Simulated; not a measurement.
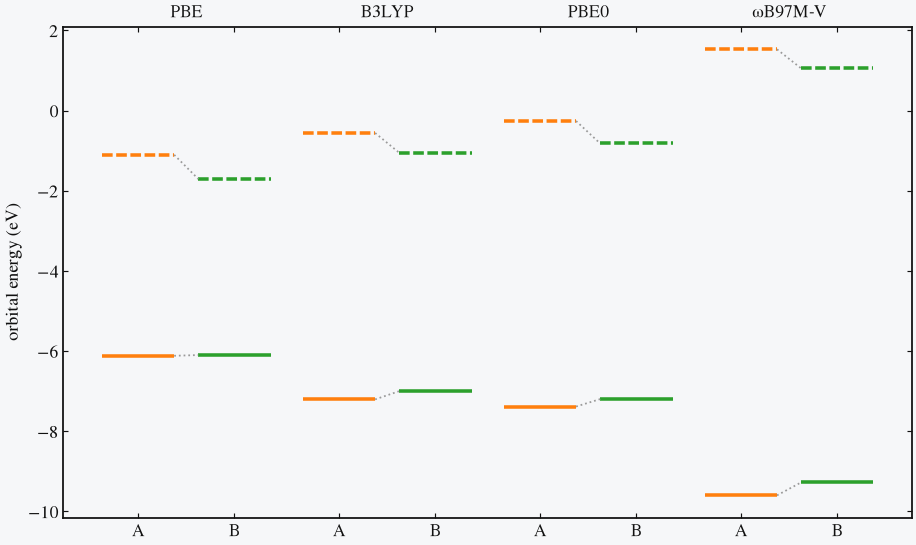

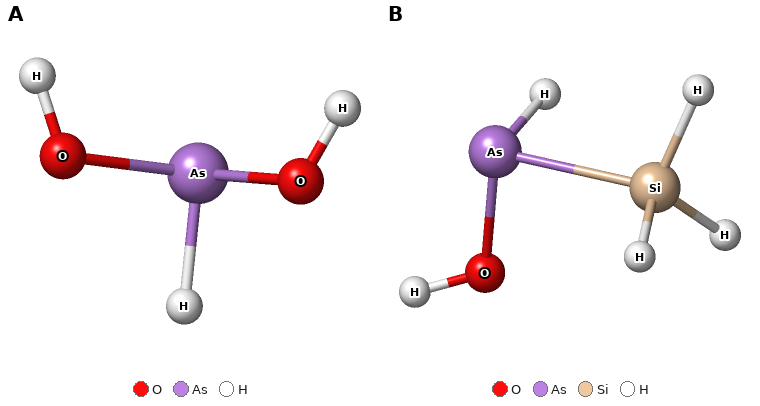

One change: A, AsH₃O₂ (SMILES O[AsH]O), becomes B, SiAsH₅O (SMILES O[AsH][SiH3]). OH on As is replaced by SiH₃. HOMO (solid) and LUMO (dashed) computed in def2-TZVPP at PBE0-D4/def2-TZVP geometries, both minima by their frequencies, gas phase. Empty levels above zero depend strongly on the basis.

What does the change do to HOMO and LUMO?

Answer. PBE: the HOMO rises by 0.02 eV, the LUMO falls by 0.60 eV, and the separation goes from 5.01 to 4.39 eV. B3LYP: the HOMO rises by 0.21 eV, the LUMO falls by 0.49 eV, and the separation goes from 6.65 to 5.95 eV. PBE0: the HOMO rises by 0.19 eV, the LUMO falls by 0.56 eV, and the separation goes from 7.12 to 6.38 eV. ωB97M-V: the HOMO rises by 0.32 eV, the LUMO falls by 0.48 eV, and the separation goes from 11.13 to 10.33 eV.

Do the functionals agree on the effect?

Answer. They agree on the direction for both levels; the HOMO shift lies between 0.02 and 0.32 eV and the LUMO shift between −0.60 and −0.48 eV, while the separations themselves differ by up to 6.1 eV between functionals.
